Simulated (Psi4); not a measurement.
**C4H6 (1-butyne): DSD-PBEP86/cc-pVDZ (density fitting for correlation)**

What is the vertical ionisation energy of C4H6 (1-butyne) at DSD-PBEP86/cc-pVDZ (density fitting for correlation)? 

Program for the calculation: Psi4 1.11.

2 further runs of the same task are left out: 1 that didn't finish, 1 set aside as unsound or not needed.

### 1 The system as given

The species is C4H6 (10 atoms), meant as a singlet with charge 0. As SMILES, `C#CCC`. The shape is that of a PBE0-D4/def2-TZVP optimisation.

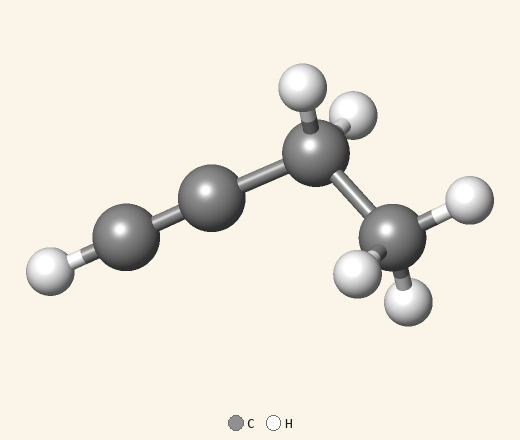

The structure, seen from a chosen angle (carbon grey, hydrogen white).

### 2 The energy at DSD-PBEP86/cc-pVDZ (density fitting for correlation)

job.json

```json
{
 "schema_name": "qcschema_input",
 "schema_version": 1,
 "molecule": {
  "schema_name": "qcschema_molecule",
  "schema_version": 2,
  "symbols": ["C", "C", "C", "C", "H", "H", "H", "H", "H", "H"],
  "geometry": [-1.34312284, 3.17513673, -2.61033539, -0.11036001, 1.68066572, -1.42952112, 1.33303171, -0.15057338, 0.02195862, -0.33444373, -1.8705643, 1.628377, -2.42595481, 4.50399214, -3.66130657, 2.47196964, -1.28635547, -1.2799304, 2.67428372, 0.86163952, 1.22966369, 0.82359934, -3.21313912, 2.68350558, -1.44242795, -0.76834375, 2.97342737, -1.64657506, -2.9324581, 0.44416123],
  "molecular_charge": 0,
  "molecular_multiplicity": 1,
  "fix_symmetry": "c1"
 },
 "driver": "energy",
 "model": {
  "method": "dsd-pbep86",
  "basis": "cc-pVDZ"
 },
 "keywords": {
  "puream": true,
  "e_convergence": 1e-09,
  "d_convergence": 1e-08,
  "scf_type": "pk",
  "dft_radial_points": 99,
  "dft_spherical_points": 590,
  "num_frozen_docc": 4
 }
}
```

Started as:

```bash
$ psi4 --qcschema job.json -n 1 --memory 2200MB
```

stdout:

```text
[...]
  Running in c1 symmetry.
[...]
  Nuclear repulsion =  103.209979327237917
[...]
  Multiplicity = 1
[...]
  Nalpha       = 15
  Nbeta        = 15
[...]
    Number of basis functions: 86
[...]
   @RKS iter   1:  -155.20510605671237   -7.03124e-01   5.20865e-03 DIIS/ADIIS
[...]
   @RKS iter  12:  -155.33018453383747   -1.12550e-11   5.56425e-09 DIIS
[...]
    Orbital Energies [Eh]
    ---------------------
    Doubly Occupied:
       1A    -10.886798     2A    -10.864117     3A    -10.862080
       4A    -10.853546     5A     -0.990470     6A     -0.905650
       7A     -0.798886     8A     -0.651257     9A     -0.584464
      10A     -0.573401    11A     -0.504102    12A     -0.473478
      13A     -0.463810    14A     -0.345950    15A     -0.344727
[...]
  @RKS Final Energy:  -155.33018453383747
   => Energetics <=
    Nuclear Repulsion Energy =            103.2099793272379173
    One-Electron Energy =                -411.9970476488550730
    Two-Electron Energy =                 160.2706930328693034
    DFT Exchange-Correlation Energy =      -6.8138092450896384
    Empirical Dispersion Energy =           0.0000000000000000
    VV10 Nonlocal Energy =                  0.0000000000000000
    Total Energy =                       -155.3301845338374676
[...]
 Multipole Moments:
 ------------------------------------------------------------------------------------
     Multipole            Electronic (a.u.)      Nuclear  (a.u.)        Total (a.u.)
 ------------------------------------------------------------------------------------
 L = 1.  Multiply by 2.5417464519 to convert [e a0] to [Debye]
 Dipole X            :         -0.3805272            0.5010480            0.1205209
 Dipole Y            :          2.9164639           -3.1222669           -0.2058030
 Dipole Z            :         -2.4656179            2.6319592            0.1663413
 Magnitude           :                                                    0.2907741
[...]
```

The result, in JSON:

```text
{
 "driver": "energy",
 "model": {
  "method": "dsd-pbep86",
  "basis": "cc-pVDZ"
 },
 "success": true,
 "return_result": -155.61785119498927,
 "properties": {
  "calcinfo_nbasis": 86,
  "calcinfo_nmo": 86,
  "calcinfo_nalpha": 15,
  "calcinfo_nbeta": 15,
  "calcinfo_natom": 10,
  "nuclear_repulsion_energy": 103.20997932723792,
  "return_energy": -155.61785119498927,
  "scf_one_electron_energy": -411.9970476488551,
  "scf_two_electron_energy": 160.2706930328693,
  "scf_xc_energy": -6.813809245089638,
  "scf_dipole_moment": [0.12052088760540247, -0.20580303824546187, 0.166341307840848],
  "scf_total_energy": -155.33018453383747,
  "scf_iterations": 12
 }
}
```

Run time: 17 s. Hardware: 1 thread of Intel Xeon 6975P-C (Granite Rapids), shared host; peak memory 0.99 GiB.

### 3 The doublet cation

run.py

```python
import psi4

psi4.set_memory('2200 MB')
psi4.set_num_threads(1)
psi4.core.set_output_file('c4h6.out', False)

geom = psi4.geometry("""
1 2
C     -0.710750     1.680210    -1.381330
C     -0.058400     0.889370    -0.756470
C      0.705410    -0.079680     0.011620
C     -0.176980    -0.989860     0.861700
H     -1.283760     2.383410    -1.937480
H      1.308110    -0.680710    -0.677310
H      1.415170     0.455960     0.650710
H      0.435830    -1.700320     1.420050
H     -0.763300    -0.406590     1.573470
H     -0.871330    -1.551790     0.235040
symmetry c1
""")

psi4.set_options({
    'basis': 'cc-pVDZ',
    'reference': 'uks',
    'puream': True,
    'e_convergence': 1e-09,
    'd_convergence': 1e-08,
    'scf_type': 'pk',
    'dft_radial_points': 99,
    'dft_spherical_points': 590,
    'num_frozen_docc': 4,
    'maxiter': 100,
})

energy_value = psi4.energy("dsd-pbep86", molecule=geom)
print(f'dsd-pbep86 energy: {energy_value:.10f} Eh')
```

Started as:

```bash
$ python run.py
```

c4h6.out:

```text
[...]
  Running in c1 symmetry.
[...]
  Nuclear repulsion =  103.209979251937085
[...]
  Multiplicity = 2
[...]
  Nalpha       = 15
  Nbeta        = 14
[...]
    Number of basis functions: 86
[...]
   @UKS iter   1:  -154.89339893728979   -3.91417e-01   3.84196e-03 DIIS/ADIIS
[...]
   @UKS iter  27:  -154.98209499552544   -1.03086e-10   3.66368e-09 DIIS
[...]
   @S^2 Observed:                7.540811014E-01
[...]
    Orbital Energies [Eh]
    ---------------------
    Alpha Occupied:
       1A    -11.217953     2A    -11.205624     3A    -11.113392
       4A    -11.041711     5A     -1.308270     6A     -1.181994
       7A     -1.014875     8A     -0.945640     9A     -0.835960
      10A     -0.807902    11A     -0.732665    12A     -0.708387
      13A     -0.662839    14A     -0.645485    15A     -0.642783
    Alpha Virtual:
      16A     -0.156277    17A     -0.129793    18A     -0.042005
      19A     -0.024359    20A      0.023371    21A      0.027956
      22A      0.069722    23A      0.079318    24A      0.101123
      25A      0.138485    26A      0.184574    27A      0.282043
[...]
  @UKS Final Energy:  -154.98209499552544
   => Energetics <=
    Nuclear Repulsion Energy =            103.2099792519370851
    One-Electron Energy =                -404.3147215786448214
    Two-Electron Energy =                 152.8433604033067184
    DFT Exchange-Correlation Energy =      -6.7207130721243926
    Empirical Dispersion Energy =           0.0000000000000000
    VV10 Nonlocal Energy =                  0.0000000000000000
    Total Energy =                       -154.9820949955254434
[...]
 Multipole Moments:
 ------------------------------------------------------------------------------------
     Multipole            Electronic (a.u.)      Nuclear  (a.u.)        Total (a.u.)
 ------------------------------------------------------------------------------------
 L = 1.  Multiply by 2.5417464519 to convert [e a0] to [Debye]
 Dipole X            :         -0.6997138            0.5010480           -0.1986657
 Dipole Y            :          4.0993502           -3.1222669            0.9770833
 Dipole Z            :         -3.4528640            2.6319592           -0.8209047
 Magnitude           :                                                    1.2915279
[...]
```

The script printed:

```text
dsd-pbep86 energy: -155.2414512841 Eh
```

Wall time 51 s (1 thread of Intel Xeon 6975P-C (Granite Rapids), shared host); peak memory 0.98 GiB.

### 4 Summary of results

At DSD-PBEP86/cc-pVDZ (density fitting for correlation), 4 core orbitals frozen:

| quantity | value |
| --- | --- |
| singlet C4H6: total energy | -155.61785 Eh |
| singlet C4H6: HOMO energy (SCF part's orbitals) | -9.38 eV |
| singlet C4H6: LUMO energy (SCF part's orbitals) | 3.50 eV |
| singlet C4H6: HOMO–LUMO gap (SCF part's orbitals) | 12.88 eV |
| doublet cation: total energy | -155.24145 Eh |
| doublet cation: HOMO energy (SCF part's orbitals) (highest over α and β) | -17.25 eV |
| doublet cation: LUMO energy (SCF part's orbitals) (lowest over α and β) | -9.57 eV |
| doublet cation: ⟨S²⟩ | 0.754 |
| vertical ionisation energy (to the doublet cation) | 10.242 eV |

What this shows: Removing an electron at fixed nuclei costs 10.24 eV (236 kcal/mol). The negative HOMO energy of the first species, 9.38 eV, lies 0.86 eV below that difference.
